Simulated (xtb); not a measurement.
Frequency calculation of C₃H₉Ge₂ (charge −1) (part 1 of 2)

C₃H₉Ge₂, charge −1, computed with GFN2-xTB (xtb 6.7.1 later snapshot).

The geometry was optimised with GFN2-xTB.

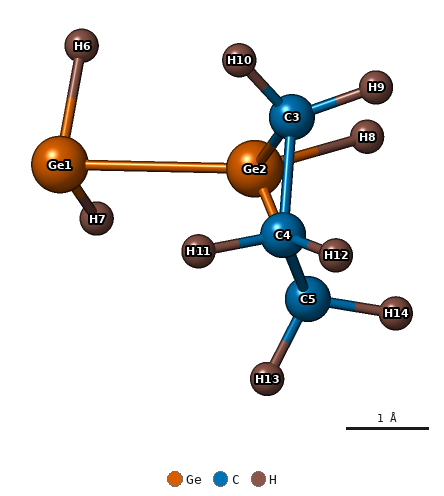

The input geometry (ball-and-stick view, seen at a tilt; atoms are numbered from 1 in the order of the input). Sticks mark near contacts. Bond lengths as drawn: C–C 1.52 Å, C–Ge 2.04 Å, C–H 1.09 to 1.10 Å, Ge–Ge 2.49 Å and Ge–H 1.62 Å.

Input file (struc.xyz):
```
14
start
Ge     0.09901     2.88984     0.29708
Ge    -0.54382     0.50605     0.61365
C     -0.73918    -0.68258    -1.03386
C      0.70980    -1.12662    -0.86793
C      0.92567    -0.91004     0.62565
H     -1.47192     3.29713     0.34280
H      0.11302     3.07714     1.90963
H     -1.62052    -0.19420     1.59733
H     -1.41925    -1.52031    -0.87324
H     -0.95327    -0.27170    -2.02594
H      1.36039    -0.44533    -1.42728
H      0.92838    -2.14665    -1.22701
H      1.96297    -0.66993     0.88101
H      0.64872    -1.80281     1.18812
```

File detailed.inp:
```
$hess
   step=0.1
$end
```

Run on 1 thread of Arm Neoverse V2, 24 GiB of memory available, shared host.

Launch command:
```bash
xtb struc.xyz --chrg -1 --hess -I detailed.inp > struc.out 2> xtb.err
```

What the program printed:
```
* xtb version 6.7.1
   ID    Z sym.   atoms
    1   32 Ge     1, 2
    2    6 C      3-5
    3    1 H      6-14

           -------------------------------------------------
          |                Calculation Setup                |
           -------------------------------------------------

          program call               : xtb struc.xyz --chrg -1 --hess -I detailed.inp
          coordinate file            : struc.xyz
          omp threads                :                     1

molecular fragmentation (1/2 indicates fragments):
11111112111211
# atoms in fragment 1/2:    12     2
 fragment masses (1/2) :      188.34        2.02
CMA distance (Bohr)    :   4.401
constraining FC (au)   :  0.0500

           -------------------------------------------------
          |                 G F N 2 - x T B                 |
           -------------------------------------------------

      * Hamiltonian:
        H0-scaling (s, p, d)           1.850000    2.230000    2.230000
        zeta-weighting                 0.500000
      * Dispersion:
        s8                             2.700000
        a1                             0.520000
        a2                             5.000000
        s9                             5.000000
      * Repulsion:
        kExp                           1.500000    1.000000
        rExp                           1.000000
      * Coulomb:
        alpha                          2.000000
        third order                    shell-resolved
        anisotropic                    true
        a3                             3.000000
        a5                             4.000000
        cn-shift                       1.200000
        cn-exp                         4.000000
        max-rad                        5.000000

          ...................................................
          :                      SETUP                      :
          :.................................................:
          :  # basis functions                  41          :
          :  # atomic orbitals                  39          :
          :  # shells                           21          :
          :  # electrons                        30          :
          :  max. iterations                   250          :
          :  Hamiltonian                  GFN2-xTB          :
          :  restarted?                      false          :
          :  GBSA solvation                  false          :
          :  PC potential                    false          :
          :  electronic temp.          300.0000000     K    :
          :  accuracy                    1.0000000          :
          :  -> integral cutoff          0.2500000E+02      :
          :  -> integral neglect         0.1000000E-07      :
          :  -> SCF convergence          0.1000000E-05 Eh   :
          :  -> wf. convergence          0.1000000E-03 e    :
          :  Broyden damping             0.4000000          :
          :  net charge                         -1          :
          :  unpaired electrons                  0          :
          ...................................................

 iter      E             dE          RMSdq      gap      omega  full diag
   1    -15.0609099 -0.150609E+02  0.792E+00    3.90       0.0  T
   2    -15.0835732 -0.226633E-01  0.782E+00    4.53       1.0  T
   3    -15.1801575 -0.965843E-01  0.713E+00    4.61       1.0  T
   4    -15.1948103 -0.146528E-01  0.378E+00    4.44       1.0  T
   5    -15.1945768  0.233498E-03  0.187E+00    4.59       1.0  T
   6    -15.1985619 -0.398510E-02  0.467E-01    4.48       1.0  T
   7    -15.1987200 -0.158141E-03  0.241E-01    4.46       1.0  T
   8    -15.1987592 -0.391990E-04  0.922E-02    4.45       1.0  T
   9    -15.1987647 -0.545614E-05  0.170E-02    4.45       1.6  T
  10    -15.1987648 -0.146166E-06  0.139E-02    4.45       1.9  T
  11    -15.1987651 -0.256260E-06  0.191E-03    4.45      14.0  T
  12    -15.1987651 -0.703300E-08  0.617E-04    4.45      43.3  T
  13    -15.1987651 -0.303928E-09  0.142E-04    4.45     188.1  T

   *** convergence criteria satisfied after 13 iterations ***

         #    Occupation            Energy/Eh            Energy/eV
      -------------------------------------------------------------
         1        2.0000           -0.4537448             -12.3470
       ...           ...                  ...                  ...
         9        2.0000           -0.2750989              -7.4858
        10        2.0000           -0.2729809              -7.4282
        11        2.0000           -0.2273691              -6.1870
        12        2.0000           -0.2271891              -6.1821
        13        2.0000           -0.2063770              -5.6158
        14        2.0000           -0.1980503              -5.3892
        15        2.0000           -0.1754502              -4.7742 (HOMO)
        16                         -0.0120023              -0.3266 (LUMO)
        17                          0.0017086               0.0465
        18                          0.0437100               1.1894
        19                          0.0938638               2.5542
        20                          0.1707941               4.6475
       ...                                ...                  ...
        39                          1.5713634              42.7590
      -------------------------------------------------------------
                  HL-Gap            0.1634478 Eh            4.4476 eV
             Fermi-level           -0.0937263 Eh           -2.5504 eV

 SCC (total)                   0 d,  0 h,  0 min,  0.007 sec
 SCC setup                      ...        0 min,  0.000 sec (  0.860%)
 Dispersion                     ...        0 min,  0.000 sec (  0.811%)
 classical contributions        ...        0 min,  0.000 sec (  0.117%)
 integral evaluation            ...        0 min,  0.001 sec ( 12.794%)
 iterations                     ...        0 min,  0.004 sec ( 59.093%)
 molecular gradient             ...        0 min,  0.002 sec ( 25.276%)
 printout                       ...        0 min,  0.000 sec (  0.894%)

         :::::::::::::::::::::::::::::::::::::::::::::::::::::
         ::                     SUMMARY                     ::
         :::::::::::::::::::::::::::::::::::::::::::::::::::::
         :: total energy             -15.057497987329 Eh    ::
         :: gradient norm              0.000035832071 Eh/a0 ::
         :: HOMO-LUMO gap              4.447641559433 eV    ::
         ::.................................................::
         :: SCC energy               -15.198740016736 Eh    ::
         :: -> isotropic ES            0.092082584190 Eh    ::
         :: -> anisotropic ES          0.005941974954 Eh    ::
         :: -> anisotropic XC          0.006061846246 Eh    ::
         :: -> dispersion             -0.012325245250 Eh    ::
         :: repulsion energy           0.141242029406 Eh    ::
         :: add. restraining           0.000000000000 Eh    ::
         :: total charge              -1.000000000000 e     ::
         :::::::::::::::::::::::::::::::::::::::::::::::::::::

           -------------------------------------------------
          |                Numerical Hessian                |
           -------------------------------------------------
step length          :   0.10000
SCC accuracy         :   0.30000
Hessian scale factor :   1.00000
frozen atoms in %    :   0.00000    0
RMS gradient         :   0.00004
estimated CPU  time      0.01 min

writing file <hessian>, containing the non-mass-weighted Hessian matrix in atomic units (Eₕ/Bohr²).

 projected vibrational frequencies (cm⁻¹)
eigval :       -0.00    -0.00    -0.00    -0.00    -0.00     0.00
eigval :       47.16    62.60    71.10   155.56   194.37   387.35
eigval :      507.81   514.82   550.62   564.92   595.38   646.43
eigval :      699.08   772.97   863.18   928.24   983.46   983.78
eigval :     1072.73  1111.18  1173.12  1216.97  1241.63  1296.44
eigval :     1313.16  1341.27  1401.63  1491.26  1492.76  1517.31
eigval :     2809.00  2899.40  2904.72  2926.76  2953.17  2959.04
           -------------------------------------------------
          |                Property Printout                |
           -------------------------------------------------

    * Orbital Energies and Occupations

         #    Occupation            Energy/Eh            Energy/eV
      -------------------------------------------------------------
         1        2.0000           -0.4537448             -12.3470
       ...           ...                  ...                  ...
         3        2.0000           -0.4092179             -11.1354
         4        2.0000           -0.3891925             -10.5905
         5        2.0000           -0.3747233             -10.1967
         6        2.0000           -0.3474213              -9.4538
         7        2.0000           -0.3263460              -8.8803
         8        2.0000           -0.3018389              -8.2135
         9        2.0000           -0.2750990              -7.4858
        10        2.0000           -0.2729809              -7.4282
        11        2.0000           -0.2273688              -6.1870
        12        2.0000           -0.2271891              -6.1821
        13        2.0000           -0.2063768              -5.6158
        14        2.0000           -0.1980503              -5.3892
        15        2.0000           -0.1754500              -4.7742 (HOMO)
        16                         -0.0120023              -0.3266 (LUMO)
        17                          0.0017088               0.0465
        18                          0.0437101               1.1894
        19                          0.0938640               2.5542
        20                          0.1707943               4.6476
        21                          0.1908826               5.1942
        22                          0.2265062               6.1635
        23                          0.2417531               6.5784
        24                          0.2489350               6.7739
        25                          0.2936640               7.9910
        26                          0.3048644               8.2958
       ...                                ...                  ...
        39                          1.5713640              42.7590
      -------------------------------------------------------------
                  HL-Gap            0.1634477 Eh            4.4476 eV
             Fermi-level           -0.0937262 Eh           -2.5504 eV
```
